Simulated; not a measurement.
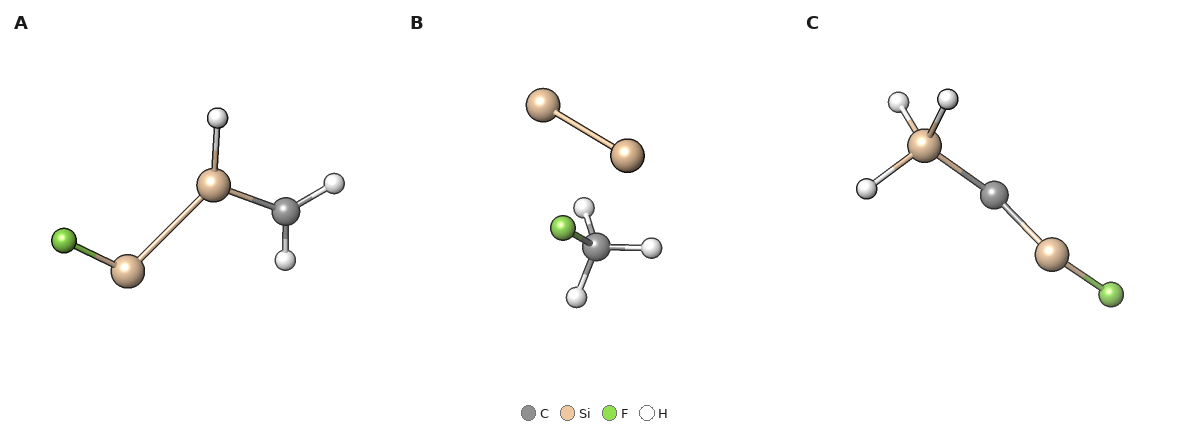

3 stationary structures of one formula. Geometries: PBE0-D4/def2-TZVP. Electronic energies: RHF-CCSD(T) (frozen core)/def2-TZVPP, without zero-point energy. No frequency run is at hand to confirm each as a minimum. Each is one conformer, not always the lowest.

Rank them by energy, lowest first.

A is lowest (Cs); C lies 27.4 kcal/mol above it (Cs), B lies 75.5 kcal/mol above it (Cs).

Run times: 3 timed runs behind this (CCSD(T)/def2-TZVPP; inputs of 7 atoms) took 30 to 39 s of wall time each, on 2 threads of Intel Xeon Platinum 8375C. The hosts were shared, so the times are rough. The program was a development build.
